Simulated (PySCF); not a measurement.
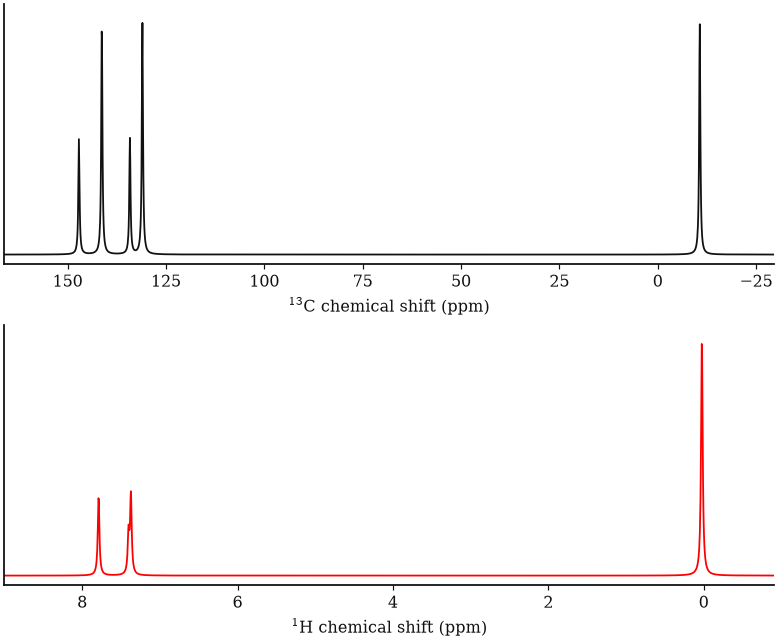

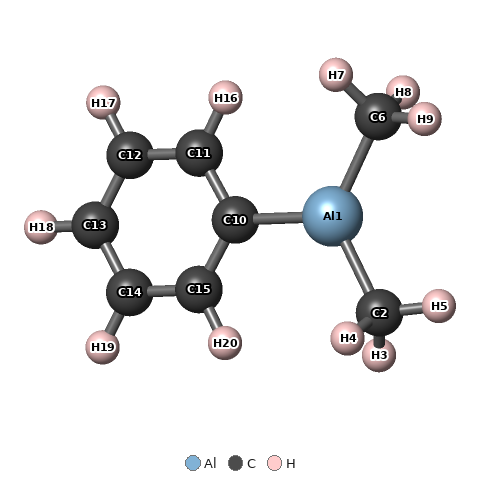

Spectrum and numbered structure of C₈H₁₁Al, SMILES [CH3][Al]([CH3])[c]1ccccc1, singlet. GIAO shifts, PBE/pcSseg-1 (pcSseg-2 on Al) in PySCF 2.14.0, at a PBE0-D3(BJ)/def2-SVP geometry (no frequency check), against TMS for ¹³C and TMS for ¹H computed at the same level. Gas phase, fully decoupled, line heights follow the number of nuclei, widths are arbitrary (no quadrupolar broadening); values of one conformer, averaged over methyl-type rotors and exact or near symmetry; other conformers aren't averaged in.

Q: Which atoms give which ¹³C line?

A:
```
δ (ppm)  nuclei     atoms
  147.1       1       C10
  141.3       2  C11, C15
  134.2       1       C13
  131.0       2  C12, C14
  −10.7       2    C2, C6
```

Q: Which ¹H nuclei are the least shielded, and which the most?

A: Least shielded: H16 and H20 at 7.79 ppm. Most shielded: H3, H4, H5, H7, H8 and H9 at 0.02 ppm.

Time and hardware: the PBE/pcSseg-1 Al:pcSseg-2 NMR shielding run behind this (20 atoms in its input) took 25 s (wall time) on 2 threads of Intel Xeon 6975P-C, with a peak memory of 1.8 GiB. The host was shared, so the time is rough.
